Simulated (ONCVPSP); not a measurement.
# Pseudopotential generation for Cl: ONCV, PBEsol

Do these settings give a usable potential? It is generated, then checked for transferability, scattering, ghosts and hardness.

Program: ONCVPSP 4.0.1.1 (patched build). Reference atom: PBEsol, scalar-relativistic, spherical and spin-unpolarised. All values are calculated.

### 1 The design

Typed settings, in words:

```json
{
  "element": "chlorine (Cl, Z = 17)",
  "type": "optimised norm-conserving Vanderbilt (ONCV)",
  "frozen core": "[Ne]",
  "valence charge": "7",
  "reference configuration": "3s2 3p5",
  "partial waves": "3s: rc 1.35 bohr, ncon 4, nbas 8, qcut 5.4 1/bohr, 2 projectors, debl 2.2 Ha; 3p: rc 1.50 bohr, ncon 4, nbas 8, qcut 6.6 1/bohr, 2 projectors, debl 4 Ha; d scattering state at 0.34 Ha: rc 1.20 bohr, ncon 4, nbas 7, qcut 7.4 1/bohr, 1 projector",
  "local potential": "polynomial inside 1.00 bohr (lpopt 3, dvloc0 6 Ha)",
  "core correction": "Teter function, fcfact 5.5, rcfact 1.55"
}
```

The nodes and maxima of the atom's own shells, from an earlier all-electron run, set the scale for the radii.

All-electron outer shells of the reference configuration (PBEsol, scalar-relativistic, ld1.x):

| shell | level (eV) | outermost node (bohr) | outermost maximum (bohr) |
| --- | --- | --- | --- |
| 2s | -252.19 | 0.12 | 0.36 |
| 2p | -191.42 | – | 0.30 |
| 3s | -20.62 | 0.56 | 1.27 |
| 3p | -8.56 | 0.53 | 1.43 |

### 2 Generating the potential

Input file Cl.dat:

```
# ATOM AND REFERENCE CONFIGURATION
# atsym  z   nc   nv     iexc    psfile
  Cl 17.00    3    2  -116133      upf
#
#   n    l    f
    1    0    2.00
    2    0    2.00
    2    1    6.00
    3    0    2.00
    3    1    5.00
#
# PSEUDOPOTENTIAL AND OPTIMIZATION
# lmax
    2
#
#   l,   rc,      ep,       ncon, nbas, qcut
    0    1.35    0.00    4    8    5.40
    1    1.50    0.00    4    8    6.60
    2    1.20    0.34    4    7    7.40
#
# LOCAL POTENTIAL
# lloc, lpopt,  rc(5),   dvloc0
    4    3    1.00    6.00
#
# VANDERBILT-KLEINMAN-BYLANDER PROJECTORs
# l, nproj, debl
    0    2    2.20
    1    2    4.00
    2    1    1.60
#
# MODEL CORE CHARGE
# icmod, fcfact, rcfact
    3    5.50    1.55
#
# LOG DERIVATIVE ANALYSIS
# epsh1, epsh2, depsh
   -2.00    5.00    0.02
#
# OUTPUT GRID
# rlmax, drl
    6.00    0.01
#
# TEST CONFIGURATIONS
# ncnf
    4
# nvcnf
#   n    l    f
    2
    3    0    2.00
    3    1    4.00
#
    2
    3    0    2.00
    3    1    3.00
#
    2
    3    0    2.00
    3    1    2.00
#
    2
    3    0    1.00
    3    1    6.00
#
```

On the command line:

```bash
$ oncvpsp.x < Cl.dat > Cl.out
```

What the program wrote to Cl.out (without the consistency checks and plot data):

```text
ONCVPSP  (Optimized Norm-Conservinng Vanderbilt PSeudopotential)
scalar-relativistic version 4.0.1.1, modified

#   n    l    f        energy (Ha)
    1    0    2.00    -1.0094387E+02
    2    0    2.00    -9.2678490E+00
    2    1    6.00    -7.0345537E+00
    3    0    2.00    -7.5771173E-01
    3    1    5.00    -3.1463270E-01

Reference configufation results
  iterations    23
  all-electron total energy (Ha)   -4.60740811D+02

Begin loop to  construct optimized pseudo wave functions
and semi-local pseudopoentials for all angular momenta

   Wellstate for l =  0  n =  5
     eigenvalue =   1.4423
     asymptotic potential =   1.9423
     half-point radius =  4.1968

Calculating optimized projector #   1

 for l=   0

    Fraction of norm inside rc  0.422021
    Optimizing pswf for qcut=   5.41 a_B^-1,  ecut=  14.64 Ha
    Residual kinetic energy error=  1.32D-03 Ha

    Energy error per electron        Cutoff
         Ha          eV             Ha
         0.01000     0.27211       10.71
         0.00100     0.02721       15.52
         0.00010     0.00272       75.57
         0.00001     0.00027       95.61

Calculating optimized projector #   2

 for l=   0

    Fraction of norm inside rc  0.073126
    Optimizing pswf for qcut=   5.41 a_B^-1,  ecut=  14.64 Ha
    Residual kinetic energy error=  1.07D-03 Ha

    Energy error per electron        Cutoff
         Ha          eV             Ha
         0.01000     0.27211       10.23
         0.00100     0.02721       14.77
         0.00010     0.00272       43.28
         0.00001     0.00027      120.79

   Wellstate for l =  1  n =  5
     eigenvalue =   3.6854
     asymptotic potential =   4.1854
     half-point radius =  2.8317

Calculating optimized projector #   1

 for l=   1

    Fraction of norm inside rc  0.386902
    Optimizing pswf for qcut=   6.61 a_B^-1,  ecut=  21.83 Ha
    Residual kinetic energy error=  2.16D-05 Ha

    Energy error per electron        Cutoff
         Ha          eV             Ha
         0.01000     0.27211        5.28
         0.00100     0.02721        9.36
         0.00010     0.00272       18.39
         0.00001     0.00027       31.95

Calculating optimized projector #   2

 for l=   1

    Fraction of norm inside rc  0.107830
    Optimizing pswf for qcut=   6.61 a_B^-1,  ecut=  21.83 Ha
    Residual kinetic energy error=  1.49D-04 Ha

    Energy error per electron        Cutoff
         Ha          eV             Ha
         0.01000     0.27211        8.93
         0.00100     0.02721       15.86
         0.00010     0.00272       23.52
         0.00001     0.00027       57.87

   Wellstate for l =  2  n =  3
     eigenvalue =   0.3400
     asymptotic potential =   0.8400
     half-point radius =  3.8992

Calculating optimized projector #   1

 for l=   2

    Fraction of norm inside rc  0.126149
    Optimizing pswf for qcut=   7.39 a_B^-1,  ecut=  27.29 Ha
    Residual kinetic energy error=  2.39D-03 Ha

    Energy error per electron        Cutoff
         Ha          eV             Ha
         0.01000     0.27211       20.66
         0.00100     0.02721       34.65
         0.00010     0.00272      106.98
         0.00001     0.00027      125.65

Construct Vanderbilt / Kleinmman-Bylander projectors

B matrix Hermiticity error, ll=   0
   1   2   -1.2692E-04

  Orthonormal projector coefficients  5.2708E+00  1.1438E+00

B matrix Hermiticity error, ll=   1
   1   2   -2.4274E-04

  Orthonormal projector coefficients  1.7020E+00  7.5100E-01

Model core correction analysis
  based on d2Exc/dn_idn_j

d2excae - all-electron derivatives

   -3.492284D-02   -2.897180D-02
   -2.897271D-02   -2.683500D-02

d2excps - pseudofunction derivatives with no core correction

   -3.734319D-02   -3.084006D-02
   -3.084114D-02   -2.813448D-02

rms 2nd derivative error    1.905793E-03

rmatch, rhocmatch    0.8246    3.1066

Teter function model core charge with specified parameters

d2excps - pseudofunction derivatives with core correction

   -3.168647D-02   -2.702954D-02
   -2.703001D-02   -2.560810D-02

rms 2nd derivative error    2.209401E-03

Pseudoatom total energy  -15.030224

Diagnostic tests using Vanderbilt-Kleinman-Bylander pseudopotentials
  1 or more projectors used as specified by nproj input data

   l    rcore       rmatch      e in        delta e   norm test  slope test

   0   1.3548664   1.3960031  -0.7577117  -0.0000080   1.0000510   1.0000899
   0   1.3548664   1.3960031   1.4422883   0.0000027   1.0002189   1.0002189

   1   1.5088989   1.5547123  -0.3146327  -0.0000019   1.0000357   1.0000684
   1   1.5088989   1.5547123   3.6853673   0.0000437   1.0002264   1.0002264

   2   1.2020897   1.2385877   0.3400000   0.0000249   1.0000038   1.0000038

 Testing for bound ghosts
   n   l    E NL Schr. Eq   E Basis Diag.   E Cutoff

   1   0       -0.757720       -0.751904    142.12

   2   1       -0.314635       -0.303274    132.29

 Testing for highly-localized positive-energy ghosts
       l    <radius>/rc     E Basis Diag.   E Cutoff

Test configuration 0

   n   l     f        eae           eps        diff
   1   0  2.0000 -100.94387123
   2   0  2.0000   -9.26784896
   2   1  6.0000   -7.03455371
   3   0  2.0000   -0.75771173   -0.75771977   -8.04D-06
   3   1  5.0000   -0.31463270   -0.31463457   -1.87D-06

    Total energies and differences
      AE_ref= -4.60740811D+02  AE_tst= -4.60740811D+02  dif=  0.00D+00
      PS_ref= -1.50302236D+01  PS_tst= -1.50302236D+01  dif=  1.78D-15
      PSP excitation error= -1.78D-15

Test configuration 1

   n   l     f        eae           eps        diff
   1   0  2.0000 -101.42459736
   2   0  2.0000   -9.73857525
   2   1  6.0000   -7.50641650
   3   0  2.0000   -1.17629622   -1.17621287    8.33D-05
   3   1  4.0000   -0.71222314   -0.71202788    1.95D-04

    Total energies and differences
      AE_ref= -4.60740811D+02  AE_tst= -4.60232365D+02  dif=  5.08D-01
      PS_ref= -1.50302236D+01  PS_tst= -1.45218124D+01  dif=  5.08D-01
      PSP excitation error=  3.45D-05

Test configuration 2

   n   l     f        eae           eps        diff
   1   0  2.0000 -101.99702832
   2   0  2.0000  -10.29145545
   2   1  6.0000   -8.06143662
   3   0  2.0000   -1.64725619   -1.64701022    2.46D-04
   3   1  3.0000   -1.16248711   -1.16186725    6.20D-04

    Total energies and differences
      AE_ref= -4.60740811D+02  AE_tst= -4.59299011D+02  dif=  1.44D+00
      PS_ref= -1.50302236D+01  PS_tst= -1.35887757D+01  dif=  1.44D+00
      PSP excitation error=  3.52D-04

Test configuration 3

   n   l     f        eae           eps        diff
   1   0  2.0000 -102.65275710
   2   0  2.0000  -10.91661281
   2   1  6.0000   -8.68988166
   3   0  2.0000   -2.16031144   -2.16001072    3.01D-04
   3   1  2.0000   -1.65602073   -1.65484465    1.18D-03

    Total energies and differences
      AE_ref= -4.60740811D+02  AE_tst= -4.57893165D+02  dif=  2.85D+00
      PS_ref= -1.50302236D+01  PS_tst= -1.21837269D+01  dif=  2.85D+00
      PSP excitation error=  1.15D-03

Test configuration 4

   n   l     f        eae           eps        diff
   1   0  2.0000 -100.99391921
   2   0  2.0000   -9.31767071
   2   1  6.0000   -7.08366298
   3   0  1.0000   -0.78183117   -0.78201472   -1.84D-04
   3   1  6.0000   -0.33460101   -0.33465876   -5.77D-05

    Total energies and differences
      AE_ref= -4.60740811D+02  AE_tst= -4.60295637D+02  dif=  4.45D-01
      PS_ref= -1.50302236D+01  PS_tst= -1.45849732D+01  dif=  4.45D-01
      PSP excitation error= -7.59D-05
```

Run time: 3.5 s. Hardware: 1 thread of Neoverse-V1, shared host.

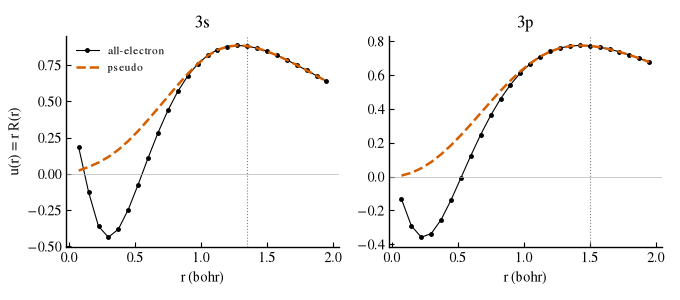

All-electron and pseudo partial waves (3s, 3p), with the matching radii dotted. The curves join 26 sampled radii.

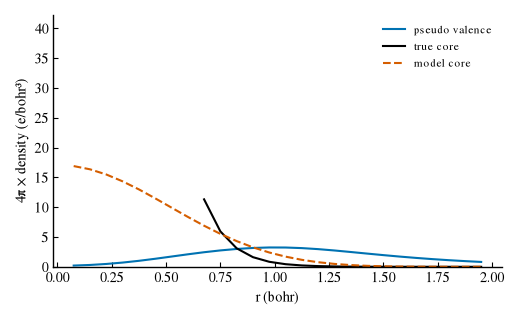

Valence density, true core and model core. The true core is left out near the nucleus, where the program caps it.

### 3 Transferability, from the output's test configurations

The tests as a table, with energies relative to 3s2 3p5.

```tsv
valence configuration	charge	ΔE all-electron (eV)	error AE − PS (meV)
3s2 3p4	+1	13.836	+0.9
3s2 3p3	+2	39.233	+9.6
3s2 3p2	+3	77.488	+31
3s1 3p6	0	12.114	-2.1
```

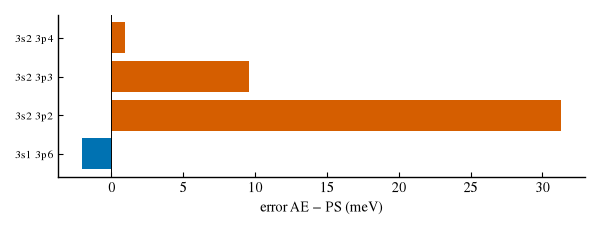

Error of the potential in each test configuration.

### 4 Scattering by logarithmic derivatives

Taken from the files of the generation run. The phase is arctan(r·R′/R) of the radial function R, unwrapped, with energies in Ha. A pole is an energy at which the radial function vanishes at the test radius. The pseudo phase is shifted by a multiple of π to meet the all-electron one at the reference energy. Levels narrower than the energy grid can be missing from the poles. The last column is the largest difference on the grid between −0.5 and +0.5 Ha.

| channel | radius (bohr) | reference (Ha) | poles AE | poles PS | window around the reference with phases within 0.05 rad (Ha) | largest difference near zero (rad) |
| --- | --- | --- | --- | --- | --- | --- |
| s | 1.37 | -0.76 | 2.67 | 2.67 | the whole range | 0.000 |
| p | 1.53 | -0.31 | 2.08 | 2.08 | the whole range | 0.000 |
| d | 1.22 | 0.34 | 4.33 | 4.59 | the whole range | 0.001 |

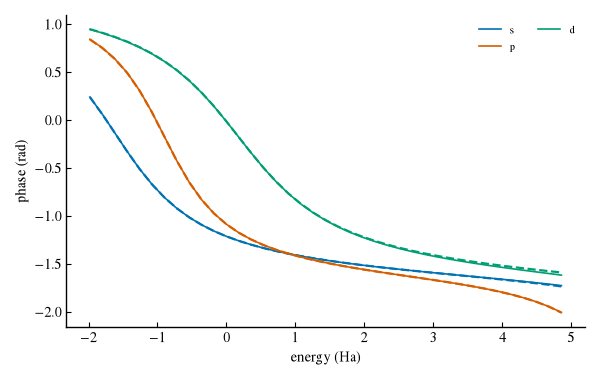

Phases by channel: all-electron solid, pseudo dashed.

### 5 Convergence and ghost test

Read off the output, the cutoffs (Ha) at which the residual kinetic energy of the hardest occupied pseudo-wave falls to 1 and 0.1 mHa per electron: 16 Ha and 76 Ha.

The program's own ghost test: no bound ghost flagged; no localised positive-energy state flagged.

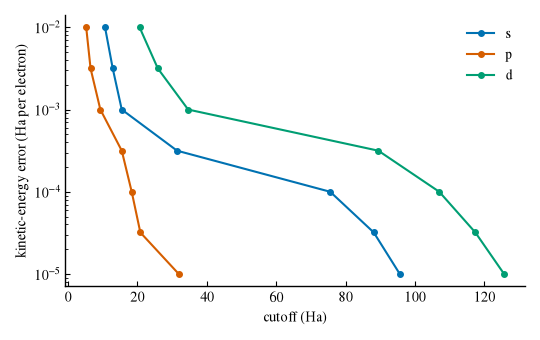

Convergence profile of the first projector's wave in each channel.

### 6 Outcome

| quantity | value |
| --- | --- |
| cutoffs for 1 and 0.1 mHa per electron, occupied waves | 16 Ha and 76 Ha |
| bound ghosts | none found |
| GHOST(+) flags | none at low energy |
| largest test error (AE − PS) | +31 meV, for 3s2 3p2 |
| largest phase difference near zero energy, channels read | 0.001 rad |
| rms error of d²Exc/dn², without and with the model core | 1.91 and 2.21 mHa |

What this shows: The worst unpolarised test, 3s2 3p2, is off by 31 meV on 77.5 eV; by total energies transferability rates as fair. That test lies far up in energy; among those under 40 eV, nearer to bonding, the largest error is 9.6 meV. It counts as soft on the atom at that tolerance, with 16 Ha needed at the looser tolerance. The tighter tolerance needs 76 Ha, and converged work needs a cutoff nearer that. At the looser tolerance the 3s wave is the slowest; 3p needs 9 Ha. That counts occupied waves only; other projectors can need more. The program's ghost test flags no bound state. Near zero energy the phases of the channels with partial waves agree within 0.001 rad. These are tests on the free atom; a crystal test is still owed.
